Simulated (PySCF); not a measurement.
**Core-level calculation, with input and output: C4H5FOSi**

- system: C4H5FOSi, SMILES O=C1CC=C(F)[SiH2]1
- method: delta-SCF UKS HF, pcX-2 on the ionised atom, pcseg-1 elsewhere, spin-free X2C (PySCF 2.14.0)

The run did not end well.

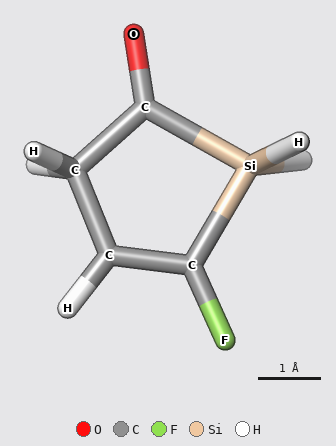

The input geometry (stick view, seen on its broad side). Bond lengths as drawn: C–C 1.34 to 1.53 Å, C–F 1.33 Å, C–H 1.10 to 1.11 Å, C–O 1.20 Å, C–Si 1.88 to 1.95 Å and H–Si 1.49 Å.

### Input
```
{"job": {"kind": "xps", "xc": "HF"}, "charge": 0, "multiplicity": 1}
O     -2.844458     0.082716    -0.273342
C     -1.665173    -0.112488    -0.138563
C     -1.064790    -1.512289     0.013846
C      0.423358    -1.416918     0.165536
C      1.007332    -0.208533     0.149721
F      2.328066    -0.071831     0.284407
Si    -0.218984     1.193191    -0.073048
H     -1.543383    -2.003647     0.880780
H     -1.359229    -2.114570    -0.865258
H      1.025842    -2.323718     0.288964
H     -0.313496     2.126146     1.085860
H     -0.058605     1.965350    -1.338229
```

The first line tells a small driver script what to run in PySCF; the rest is the geometry in Å.

Run as:
```bash
OMP_NUM_THREADS=1 python <driver script> task.json out
```

### Log
```
ground state, core basis on atom 0 (O), 158 functions
  cycle   1  E = -618.04295737  |g| = 8.83e-01
  cycle   2  E = -618.14551699  |g| = 7.39e-01
  cycle   3  E = -618.24408658  |g| = 8.99e-02
  cycle   4  E = -618.24759445  |g| = 3.46e-02
  cycle   5  E = -618.24804115  |g| = 1.20e-02
  cycle   6  E = -618.24812539  |g| = 5.93e-03
  cycle   7  E = -618.24814777  |g| = 2.02e-03
  cycle   8  E = -618.24815024  |g| = 6.24e-04
  cycle   9  E = -618.24815051  |g| = 1.15e-04
  E(ground) = -618.24815051 Eh
hole in O 1s of atom 0
  cycle   1  E = -597.66199500  |g| = 2.20e+00
[... 319 cycles left out ...]
  cycle   3  E = -614.34938725  |g| = 7.51e-02
  cycle   4  E = -614.35136200  |g| = 3.64e-02
  cycle   5  E = -614.35197540  |g| = 8.89e-03
  cycle   6  E = -614.35206988  |g| = 4.89e-03
  cycle   7  E = -614.35211622  |g| = 2.57e-03
  cycle   8  E = -614.35213212  |g| = 1.31e-03
  cycle   9  E = -614.35213741  |g| = 7.10e-04
  cycle  10  E = -614.35213925  |g| = 5.57e-04
  cycle  11  E = -614.35214050  |g| = 5.18e-04
  cycle  12  E = -614.35214232  |g| = 4.96e-04
  E(ion) = -614.35214232 Eh   <S^2> = 0.7610   hole on atom = 1.002   binding energy = 107.055 eV
  2p3/2 = 106.864 eV   2p1/2 = 107.459 eV
```

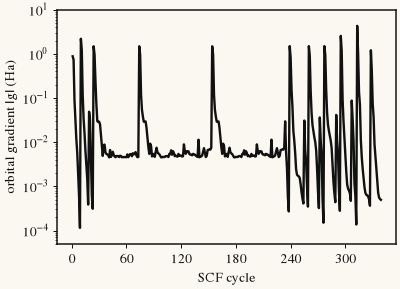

Convergence of the self-consistent field: orbital gradient |g| against the SCF cycle. All cycles printed in the log are drawn one after another.

### Outcome

```csv
quantity,value
outcome,not converged
hardware,"1 CPU thread, shared host"
wall time,2 min
peak memory,0.65 GiB
```

### Diagnosis

The run did not converge. At least one of its steps failed, so the values that rest on that step are not results. The core-hole state is spin-contaminated. Checks after the run noted: C1s on atom 1: valence filled by overlap, may be an excited ion; C1s on atom 1: not converged or hole moved.

Hardware used: one thread of Arm Neoverse V1. The machine was shared with other jobs.
